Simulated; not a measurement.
# Work function of Nb(321)

A slab of Nb(321) between vacuum on both sides (PBE-D3(BJ), 22 × 10 k-points in the plane). The curve is the electrostatic potential energy of an electron, averaged over planes parallel to the surface; zero is the Fermi level.

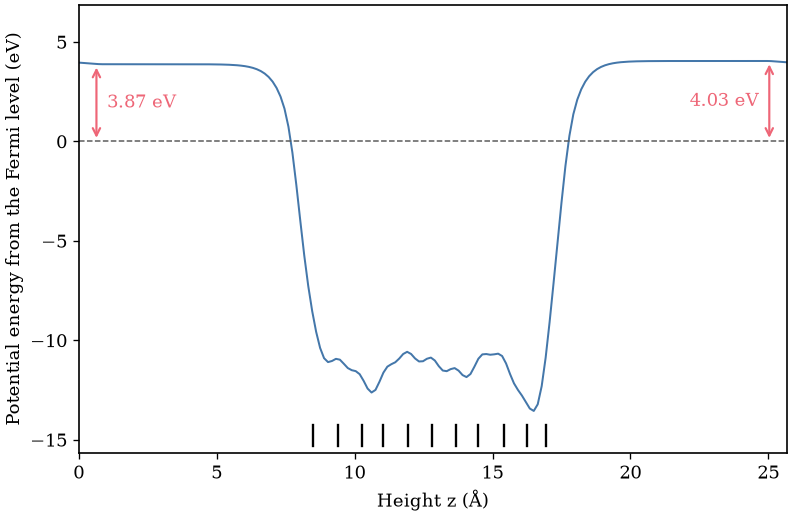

Away from the slab the potential is flat, and its height above the Fermi level is the work function: 4.03 eV on the upper face and 3.87 eV on the lower one. The difference of 0.16 eV is the step that the slab's dipole makes between its two sides. The ticks at the foot mark the 11 atomic layers, 8.4 Å from the first to the last. Near the lower face the layers keep the bulk's spacing, near the upper one they are relaxed. Near the atoms the curve depends on how their cores are smoothed; only its flat parts count here.

Unless a measurement is named, the values are calculated.

Run time: 3 min on 4 threads of Intel Xeon Platinum 8375C at 2.90GHz (Ice Lake), shared host (SCF and DOS, PBE-D3(BJ), Nb, 11 atoms, k-mesh 22×10×1, cutoff 420 eV).
